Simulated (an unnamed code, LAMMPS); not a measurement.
# Ni59Al41 (at. %) with crystalline order left by the classical run (68 atoms): a single point

Aim: energy, forces and density of states of Ni59Al41 (at. %) with crystalline order left by the classical run (68 atoms) at a fixed geometry.

Program: the unnamed code. Level of theory: Kohn-Sham DFT, LDA, PAW (set soft_2), plane waves. Results are calculated unless marked as measured.

### Step 1. The structure

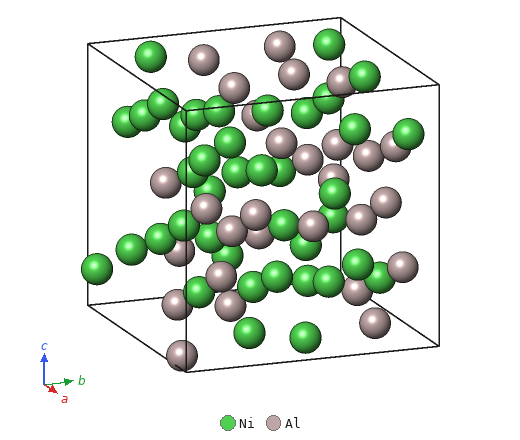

The cell as given, slightly off an axis (nickel green, aluminium light grey).

The cell holds 68 atoms: 40 Ni and 28 Al. Cell: a = 9.495 Å, b = 9.495 Å, c = 9.495 Å, α = 90.0°, β = 90.0°, γ = 90.0°. 68 atoms (40 Ni, 28 Al) placed at random at 5.03 g/cm³, melted at 2400 K for 10 ps at fixed volume with the EAM Ni-Al-H potential (Angelo, Moody and Baskes, Modell. Simul. Mater. Sci. Eng. 3, 289 (1995)). Quenched from 2400 K to 300 K at 300 K/ps and zero pressure, held 5 ps.

Limits known from the start: The quench rate of 300 K/ps is orders of magnitude faster than experiment, which tends to freeze in extra defects. The network of bonds at the start is that of the classical potential that made the cell, and needn't be the one that DFT or experiment would give.

### Step 2. How the cell was made

A classical potential makes the cell.

This step: classical MD, EAM Ni-Al-H potential (Angelo, Moody and Baskes, Modell. Simul. Mater. Sci. Eng. 3, 289 (1995)) (LAMMPS 22 Jul 2025 - Update 4).

in.lmp

```
# melt-quench of Ni40Al28
units metal
atom_style atomic
boundary p p p
region box block 0 10.0782 0 10.0782 0 10.0782
create_box 2 box
mass 1 58.6934   # Ni
mass 2 26.9815   # Al
create_atoms 1 random 40 52263 NULL overlap 1.78 maxtry 2000
create_atoms 2 random 28 52270 NULL overlap 1.78 maxtry 2000
pair_style eam/alloy
pair_coeff * * NiAlH_jea.eam.alloy Ni Al
neigh_modify delay 0 every 1 check yes
thermo_style custom step time temp pe press density
thermo_modify norm yes
timestep 0.002
thermo 100
min_style cg
minimize 1e-4 1e-4 200 2000
reset_timestep 0
velocity all create 2400 52264 mom yes dist gaussian
fix lim all nve/limit 0.05
fix lan all langevin 2400 2400 0.2 52265 zero yes
thermo 500
run 1000 post no
unfix lim
unfix lan
thermo 833
fix md all nvt temp 2400 2400 0.2
run 5000 post no
unfix md
thermo 350
fix md all npt temp 2400 300 0.2 iso 0 0 2
run 3500 post no
unfix md
thermo 1250
fix md all npt temp 300 300 0.2 iso 0 0 2
run 2500 post no
unfix md
write_dump all custom glass.dump id type xs ys zs modify sort id
```

The run is started by

```console
> lmp -in in.lmp -log none -nocite
```

Numbers of over 12 decimals in the logs are rounded to 6 here.

The log of the run:

```text
LAMMPS (22 Jul 2025 - Update 4)
Created orthogonal box = (0 0 0) to (10.0782 10.0782 10.0782)
Created 40 atoms
Created 28 atoms
   Step          Time           Temp          PotEng         Press         Density
         0   0              0             -2.3568522      355687.91      5.0350908
        82   0.164          0             -4.1828353     -104430.62      5.0350908
Minimization stats:
  Stopping criterion = energy tolerance
  Energy initial, next-to-last, final =
     -2.35685222181487  -4.18243974008261    -4.182835317159
  Force two-norm initial, final = 78.093229 0.4584129
[... 14 lines left out ...]
[... 1 line left out ...]
   Step          Time           Temp          PotEng         Press         Density
[... 12 lines left out ...]
   Step          Time           Temp          PotEng         Press         Density
      9500   19             369.35953     -4.2687081     -9413.229       5.8344784
     10000   20             276.74863     -4.2893752     -4043.0027      5.9519197
     11250   22.5           292.32531     -4.2967479      12324.529      6.0509632
     12000   24             285.75634     -4.3023019      196.20096      6.0212483
```

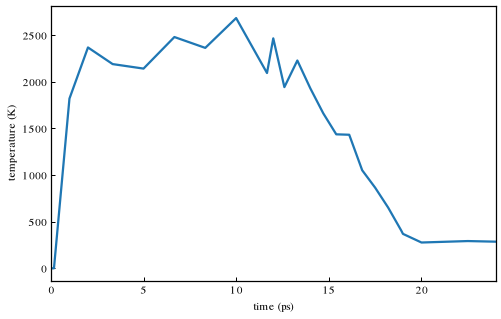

Temperature, plotted against time.

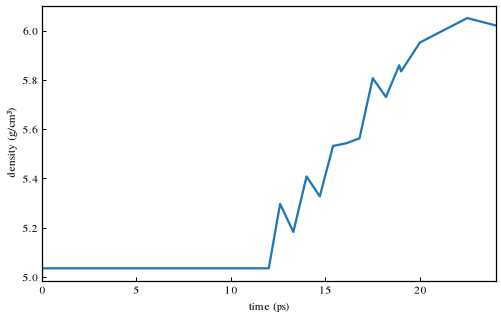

Density, plotted against time.

### Step 3. Plane-wave single point

One self-consistent run at the given positions yields energy and forces.

input.yaml

```yaml
crystal:
  lattice:
    - [9.49489, 0.0, 0.0]
    - [0.0, 9.49489, 0.0]
    - [0.0, 0.0, 9.49489]
  atoms:
    - { symbol: Ni, position: [0.07036, 0.52482, 0.15573], spin: 0.6 }
    - { symbol: Ni, position: [0.94269, 0.27246, 0.10879], spin: 0.6 }
    - { symbol: Ni, position: [0.83887, 0.42195, 0.28228], spin: 0.6 }
    - { symbol: Ni, position: [0.69857, 0.1684, 0.21246], spin: 0.6 }
    - { symbol: Ni, position: [0.51279, 0.08861, 0.3767], spin: 0.6 }
    - { symbol: Ni, position: [0.34966, 0.45603, 0.5528], spin: 0.6 }
    - { symbol: Ni, position: [0.39329, 0.33279, 0.32791], spin: 0.6 }
    - { symbol: Ni, position: [0.97555, 0.18251, 0.85396], spin: 0.6 }
    - { symbol: Ni, position: [0.19338, 0.78684, 0.20154], spin: 0.6 }
    - { symbol: Ni, position: [0.2902, 0.83942, 0.78209], spin: 0.6 }
    - { symbol: Ni, position: [0.06577, 0.01086, 0.15385], spin: 0.6 }
    - { symbol: Ni, position: [0.42971, 0.54404, 0.80008], spin: 0.6 }
    - { symbol: Ni, position: [0.60638, 0.45203, 0.62646], spin: 0.6 }
    - { symbol: Ni, position: [0.73908, 0.0927, 0.48484], spin: 0.6 }
    - { symbol: Ni, position: [0.4704, 0.23292, 0.60678], spin: 0.6 }
    - { symbol: Ni, position: [0.07932, 0.9236, 0.92472], spin: 0.6 }
    - { symbol: Ni, position: [0.85431, 0.93524, 0.78007], spin: 0.6 }
    - { symbol: Ni, position: [0.8563, 0.52774, 0.04327], spin: 0.6 }
    - { symbol: Ni, position: [0.29929, 0.31283, 0.77335], spin: 0.6 }
    - { symbol: Ni, position: [0.62634, 0.05396, 0.92445], spin: 0.6 }
    - { symbol: Ni, position: [0.9596, 0.60352, 0.61303], spin: 0.6 }
    - { symbol: Ni, position: [0.74713, 0.17103, 0.72836], spin: 0.6 }
    - { symbol: Ni, position: [0.39968, 0.07008, 0.82135], spin: 0.6 }
    - { symbol: Ni, position: [0.98834, 0.68399, 0.34078], spin: 0.6 }
    - { symbol: Ni, position: [0.59183, 0.42348, 0.17994], spin: 0.6 }
    - { symbol: Ni, position: [0.98234, 0.67387, 0.85764], spin: 0.6 }
    - { symbol: Ni, position: [0.06745, 0.83991, 0.66859], spin: 0.6 }
    - { symbol: Ni, position: [0.53807, 0.30972, 0.84907], spin: 0.6 }
    - { symbol: Ni, position: [0.74412, 0.80553, 0.98453], spin: 0.6 }
    - { symbol: Ni, position: [0.28105, 0.06408, 0.2784], spin: 0.6 }
    - { symbol: Ni, position: [0.19459, 0.68413, 0.49522], spin: 0.6 }
    - { symbol: Ni, position: [0.56303, 0.93589, 0.15661], spin: 0.6 }
    - { symbol: Ni, position: [0.51739, 0.57522, 0.3814], spin: 0.6 }
    - { symbol: Ni, position: [0.06508, 0.35944, 0.66467], spin: 0.6 }
    - { symbol: Ni, position: [0.69897, 0.68101, 0.20169], spin: 0.6 }
    - { symbol: Ni, position: [0.08507, 0.44905, 0.41242], spin: 0.6 }
    - { symbol: Ni, position: [0.18362, 0.08671, 0.73975], spin: 0.6 }
    - { symbol: Ni, position: [0.19929, 0.17146, 0.98398], spin: 0.6 }
    - { symbol: Ni, position: [0.45336, 0.69371, 0.14062], spin: 0.6 }
    - { symbol: Ni, position: [0.37512, 0.82445, 0.35063], spin: 0.6 }
    - { symbol: Al, position: [0.73159, 0.29469, 0.98896] }
    - { symbol: Al, position: [0.96561, 0.09354, 0.607] }
    - { symbol: Al, position: [0.10094, 0.41957, 0.9214] }
    - { symbol: Al, position: [0.42495, 0.7047, 0.59522] }
    - { symbol: Al, position: [0.81456, 0.92838, 0.2619] }
    - { symbol: Al, position: [0.62428, 0.32721, 0.41062] }
    - { symbol: Al, position: [0.85688, 0.03922, 0.02321] }
    - { symbol: Al, position: [0.358, 0.42488, 0.0468] }
    - { symbol: Al, position: [0.8558, 0.33144, 0.53161] }
    - { symbol: Al, position: [0.96791, 0.75944, 0.1043] }
    - { symbol: Al, position: [0.8549, 0.84618, 0.52754] }
    - { symbol: Al, position: [0.28437, 0.56717, 0.29111] }
    - { symbol: Al, position: [0.61464, 0.84267, 0.40102] }
    - { symbol: Al, position: [0.60841, 0.57882, 0.98065] }
    - { symbol: Al, position: [0.31718, 0.94232, 0.04524] }
    - { symbol: Al, position: [0.94161, 0.16129, 0.33493] }
    - { symbol: Al, position: [0.50958, 0.8084, 0.90316] }
    - { symbol: Al, position: [0.23716, 0.66689, 0.98366] }
    - { symbol: Al, position: [0.58971, 0.98843, 0.66016] }
    - { symbol: Al, position: [0.4532, 0.1784, 0.10047] }
    - { symbol: Al, position: [0.83218, 0.44251, 0.78881] }
    - { symbol: Al, position: [0.21306, 0.22577, 0.50033] }
    - { symbol: Al, position: [0.75481, 0.59775, 0.43592] }
    - { symbol: Al, position: [0.12271, 0.92451, 0.42108] }
    - { symbol: Al, position: [0.18999, 0.59581, 0.71486] }
    - { symbol: Al, position: [0.34424, 0.97673, 0.56169] }
    - { symbol: Al, position: [0.17109, 0.29541, 0.22221] }
    - { symbol: Al, position: [0.71043, 0.71118, 0.72454] }
magnetization:
  spin_polarized: true
kpoints:
  mp_grid: { grid: [2, 2, 2] }
hamiltonian:
  xc: lda
scf:
  occupations: { method: methfessel_paxton, width: 0.15 }
  lower_state_search: "off"
output:
  forces: true
  stress: true
  populations: intrinsic
  dos:
    method: { smearing: { sigma: 0.08 } }
    de: 0.1
    projected: { site_lists: { Al: [Al], Ni: [Ni] } }
  eigenvalues: true
  write_density: true
  write_potential: true
  volumetric_format: npy
```

The run is started by

```console
> dft run input.yaml --threads 8 --pin off --max-ram 15872MiB --backend cpu --events-out ev --progress --plain --runs-dir out
```

The log of the run:

```text
Engine: dft, x86_64-unknown-linux-gnu
Pseudopotentials: kind: paw
Pseudopotential: Ni, paw, valence charge 18, recommended cutoff 420 eV (normal), Ni.paw
Pseudopotential: Al, paw, valence charge 3, recommended cutoff 420 eV (normal), Al.paw
Functional definition: SPW92
  exchange = slater_x
  correlation = pw_c
Crystal: 68 atoms, lattice volume = 855.992 Å³
[...]
--- intrinsic populations: 68 sites ---
  site symbol       q [e]    m [muB]
     0     Ni     17.7556     0.0000
     1     Ni     17.7259     0.0000
     2     Ni     17.7732     0.0000
[...]
67     Al      3.2104     0.0000
  spilling = 0.000000 (of n_electrons = 804.000000)
[key lines of the parts left out:]
SCF converged after 45 iterations
Magnetization: 0.0001 μB (402.0001 up, 401.9999 down)
Free energy (F): -245315.113496 eV
Fermi energy:    13.002691 eV
P = ⅓ Tr σ = -11.8812 GPa (-118.812 kbar)
```

It took 4.3 min on 8 threads of Intel Xeon Platinum 8488C (Sapphire Rapids), shared host; peak memory 12 GiB.

The program notes that starting moments were not kept, it cut back its work space to fit the memory limit and the stability of the SCF solution was not settled.

The run gave:

```yaml
free_energy: -245315.1135 eV
free_energy_per_atom: -3607.5752 eV/atom
scf_cycles: 45
pressure: -11.88 GPa
r_m_s_force_component: 0.5249 eV/Å
longest_force: 1.728 eV/Å
fermi_energy: 13 eV
levels_partly_filled_by_over_2_per_cent: 96
```

Neighbours are counted within 3.27 Å (Ni-Ni), 3.27 Å (Ni-Al), 3.27 Å (Al-Al).

Length of the force by element and coordination:

```tsv
element	coordination	atoms	mean length of the force (eV/Å)	spread	least	most
Al	all	28	0.985	0.326	0.391	1.73
Al	11	1	0.897	0	0.897	0.897
Al	12	10	1.04	0.370	0.391	1.53
Al	13	13	0.983	0.319	0.510	1.73
Al	14	4	0.885	0.231	0.540	1.12
Ni	all	40	0.726	0.354	0.114	1.66
Ni	11	1	1.66	0	1.66	1.66
Ni	12	22	0.705	0.341	0.223	1.32
Ni	13	15	0.753	0.270	0.420	1.32
Ni	14	2	0.281	0.166	0.114	0.447
```

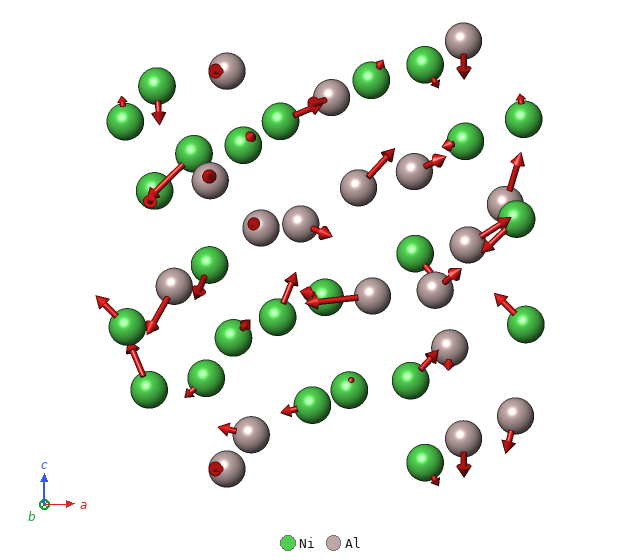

Forces as arrows; the longest in the cell is 1.73 eV/Å. Drawn is a slice 5 Å thick, seen along the normal of the ac plane.

Density of states as counts of states in windows of 1 eV (from the Fermi level), total and the larger projections:

```tsv
from (eV)	to (eV)	total up	total down	Ni d	Al p	Ni s	Al s
-10	-9	2.7	2.7	0.0	1.4	1.7	2.2
-9	-8	4.8	4.8	0.2	3.5	2.2	3.6
-8	-7	4.2	4.2	0.4	3.5	1.8	2.7
-7	-6	8.0	8.0	1.4	6.7	3.1	4.5
-6	-5	8.5	8.5	3.2	6.8	3.0	3.8
-5	-4	12.8	12.8	9.8	8.3	3.8	3.4
-4	-3	30.5	30.5	41.7	11.5	4.7	2.2
-3	-2	60.3	60.3	103.2	11.1	2.4	1.3
-2	-1	63.1	63.1	115.6	6.1	1.4	1.0
-1	0	47.7	47.7	84.7	6.2	1.7	1.5
0	1	13.7	13.7	15.0	7.1	2.0	2.0
1	2	10.7	10.7	6.2	8.3	2.2	2.6
2	3	12.3	12.3	5.0	8.3	4.2	4.1
3	4	11.0	11.0	3.2	7.3	4.3	3.4
4	5	12.3	12.3	2.5	8.9	4.3	3.3
```

The curve was stored every 0.10 eV, coarse against its broadening of 0.08 eV, so these counts are rough.

Between -26 and -10 eV lie 1 more states.

The stored curve holds about 486 of the 804 electrons; the rest, give or take the few that broadening carries across the Fermi level, lie in deeper levels below its range.

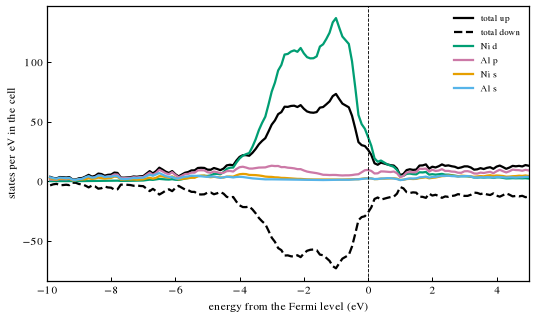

Total and projected density of states, with the broadening of the input. Down spins are drawn downwards.

The levels nearest the highest filled one (over half full), pooled over k-points and spins:

```tsv
level less the highest filled one (eV)	occupation
-0.0023	0.517
-0.0023	0.517
-9.0e-4	0.509
-9.0e-4	0.509
0	0.504
0	0.504
0.0088	0.455
0.0088	0.455
0.0109	0.443
0.0109	0.443
0.0156	0.417
0.0156	0.417
```

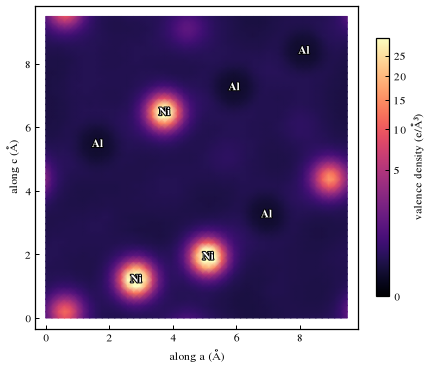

Valence density in the ac plane at fractional y = 0.313, with atoms of Ni and Al within 0.2 Å of it. It is the smooth field of the valence electrons, not physical close to the nuclei. The map starts off the cell's origin, so that atoms lie inside it. The colour scale is stretched toward low values.

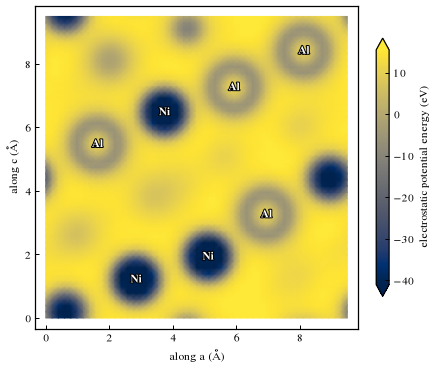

Electrostatic potential energy in the ac plane at fractional y = 0.313, with atoms of Ni and Al within 0.2 Å of it. With pseudopotentials it is smooth inside the atoms' cores, unlike the true potential. The map starts off the cell's origin, so that atoms lie inside it.

Within 0.4 eV of the Fermi level the largest share is Ni d (74 % of the projected weight).

### Step 4. Structure statistics

Bonds and neighbours are counted at the geometry of the runs.

Density 6.02 g/cm³, 12.59 Å³ an atom.

Pair distribution functions g(r), in bins of 0.2 Å:

```tsv
r (Å)	total	Ni-Ni	Ni-Al	Al-Al
2.10	0.03	0.09	0.00	0.00
2.30	0.93	0.69	1.42	0.00
2.50	3.93	4.21	4.62	1.37
2.70	2.54	2.38	2.40	3.24
2.90	1.12	0.86	0.95	2.07
3.10	0.44	0.40	0.28	0.99
3.30	0.31	0.35	0.31	0.25
3.50	0.44	0.59	0.37	0.36
3.70	0.49	0.52	0.37	0.76
3.90	0.63	0.67	0.60	0.62
4.10	0.85	0.86	0.80	0.99
4.30	1.16	0.97	1.31	1.08
4.50	1.58	1.48	1.71	1.42
```

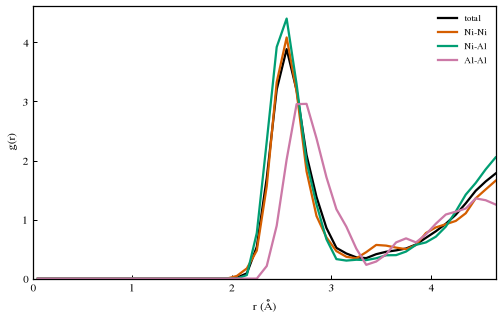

Pair distribution functions, lightly smoothed.

Neighbours by pair of elements; one cutoff, the widest of the pairs' first minima of g(r), serves all pairs of this metal:

```tsv
pair A-B	cutoff (Å)	bonds	mean length (Å)	spread (Å)	shortest (Å)	B about A	A about B
Ni-Ni	3.27	140	2.64	0.207	2.20	7	7
Ni-Al	3.27	218	2.62	0.205	2.25	5.45	7.79
Al-Al	3.27	69	2.80	0.196	2.45	4.93	4.93
```

How many atoms have how many bonded neighbours:

```tsv
element	mean	11	12	13	14
Al	12.7	1	10	13	4
Ni	12.4	1	22	15	2
```

Bond length by coordination (bonds to H left out):

```tsv
element	coordination	atoms	mean bond length (Å)
Al	11	1	2.63
Al	12	10	2.64
Al	13	13	2.71
Al	14	4	2.75
Ni	11	1	2.53
Ni	12	22	2.61
Ni	13	15	2.65
Ni	14	2	2.69
```

First main peaks of g(r), for some of the pairs, lie near 2.5 Å (Ni-Ni), 2.5 Å (Ni-Al) and 2.7 Å (Al-Al). With the cutoffs above, 46 % of Al atoms have 13 and 55 % of Ni atoms have 12 bonded neighbours.

Local excerpt of 12 atoms (numbers count through the whole input) about Al63, which has 11 bonded neighbours where the commonest count for Al is 13; x, y, z are measured from there.

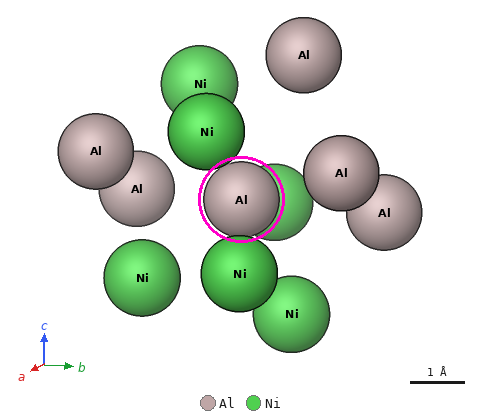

The atoms of the table, within 3.0 Å (arrows a, b, c point along x, y, z); some may hide others; the central atom is ringed.

```tsv
atom	x	y	z	distance (Å)	bonds	Fx	Fy	Fz (eV/Å)
Al63	0.00	0.00	0.00	0.00	11	0.52	-0.53	0.51
Ni33	-2.25	-0.21	-0.52	2.32	12	-0.19	0.31	0.19
Ni3	0.80	-1.67	-1.46	2.36	13	0.31	-0.34	0.16
Ni35	-0.53	0.79	-2.22	2.42	13	0.61	0.26	0.62
Ni24	2.22	0.82	-0.90	2.53	13	-0.66	0.20	0.66
Ni21	1.94	0.05	1.68	2.57	12	-0.80	-0.11	-0.74
Ni13	-1.41	-1.38	1.81	2.68	12	0.58	0.73	0.32
Al51	0.95	2.36	0.87	2.69	12	0.97	-0.14	0.64
Al53	-1.33	2.33	-0.33	2.70	13	-1.71	-0.20	-0.16
Al49	0.96	-2.53	0.91	2.85	12	0.38	1.15	0.50
Al46	-1.24	-2.57	-0.24	2.86	12	-0.65	-0.41	-0.25
Al68	-0.42	1.08	2.74	2.97	13	0.64	-0.55	0.37
```

The column of bonds counts only the pairs Ni-Ni within 3.27 Å, Ni-Al within 3.27 Å, Al-Al within 3.27 Å; other neighbours, such as metal atoms beside each other in a compound, aren't counted, and periodic images can show an atom twice.

### Step 5. Results

```
free energy per atom       : -3607.5752 eV/atom
pressure                   : -11.88 GPa
r.m.s. force component     : 0.5249 eV/Å
wall time of the 1 DFT run : 4.3 min
```

**Reading.** 96 levels are partly filled, by over 2 % (on the run's k-points), as in a metal. With the cutoffs above, 46 % of Al atoms have 13 and 55 % of Ni atoms have 12 bonded neighbours.

Caveats: In the spin-polarised runs the search for a state of lower energy was switched off. The force components of 0.52 eV/Å r.m.s. reflect the temperature of the frame as well as the gap between the generating potential and DFT. The run was spin polarised, started with 40 parallel moments, ending at 0.0 μB in the cell; the starting moments vanished. The stress is far from hydrostatic: its diagonal is -8.7, -16.0, -10.9 GPa, compression counted positive. The classical run held zero pressure, yet DFT finds -12 GPa in this frame, which points to a density or bond lengths far off those of this functional.

[Logs are printed without paths, hosts, clocks, repeated set-up lines and the standing remarks that a program may print on its own settings, such as how far it seeks lower states.]

[Hosts, paths, dates, database ids (printed as entryN), source tags and the programs' standing remarks are cut or masked in the printed files.]
